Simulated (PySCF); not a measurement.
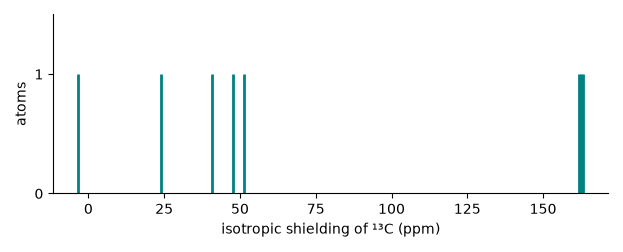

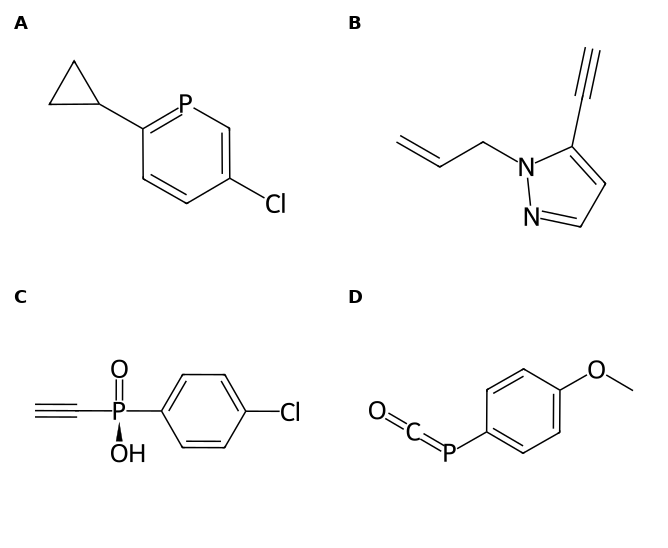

The sticks are computed shieldings of one of the molecules, for one fixed geometry (GFN2-xTB) with near-equal lines merged to their mean. Low shielding means a high chemical shift. Method: GIAO PBE0/pcSseg-1 NMR shielding, non-relativistic, gas phase (PySCF 2.14.0).

Match the spectrum to a structure.

A, `Clc1ccc(C2CC2)pc1`. Its 8 C atoms give lines at −3.3, 24.1, 40.7, 47.7, 51.4, 161.8, 162.4, 163.1 ppm.

The geometry is semi-empirical. Around P such bond lengths and angles can be off by a tenth of an ångström or more and by several degrees, and values that hang on the shape move with them.

Time and hardware: 4 timed runs behind this (PBE0/pcSseg-1 NMR shielding; inputs of 18 atoms) took 1.8 to 3.1 min of wall time each, on one thread (processor not recorded).
